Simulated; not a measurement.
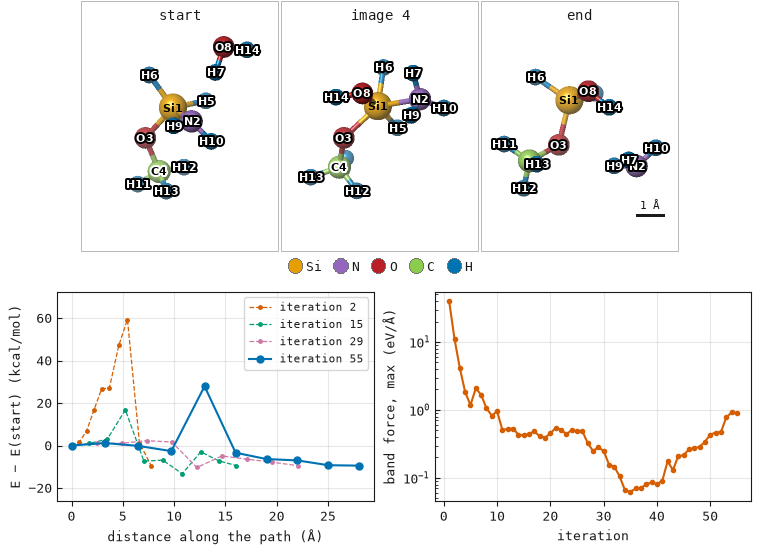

A nudged-elastic-band calculation for CH$_{9}$NO$_{2}$Si. Images are numbered from 0 (start) to 9 (end). The plot follows the band through its iterations. Style: ball-and-stick. Shown from a free direction.

Theory: RKS PBE0-D4/6-31G* in the program. Settings: 8 movable images; no climbing image; force threshold 0.03 eV/Å; iteration limit 55; starting path through a guess of the saddle point.

Judge this run.

Answer. The result isn't final. The band hadn't converged when the run stopped after 55 iterations. The largest component of the band force went from 40 to 0.91 eV/Å. The barrier read from it is provisional: over the last two iterations the highest image moved from 16.1 kcal/mol to 27.9 kcal/mol. The first iteration put the highest image at 342.8 kcal/mol. Relative to the start the highest point is image 4 at +27.9 kcal/mol and the end lies at −9.5 kcal/mol, but the profile dips to −2.6 kcal/mol at image 3 on the way, so there may be more than one step; on an unconverged band the side maxima are provisional.

Timing: the PBE0-D4/6-31G* path search behind this (14 atoms in its input) lasted 33 min of wall time on 2 threads of Arm Neoverse N1, with a peak memory of 0.21 GiB. The host was shared, so the time is rough. The program was a development build.
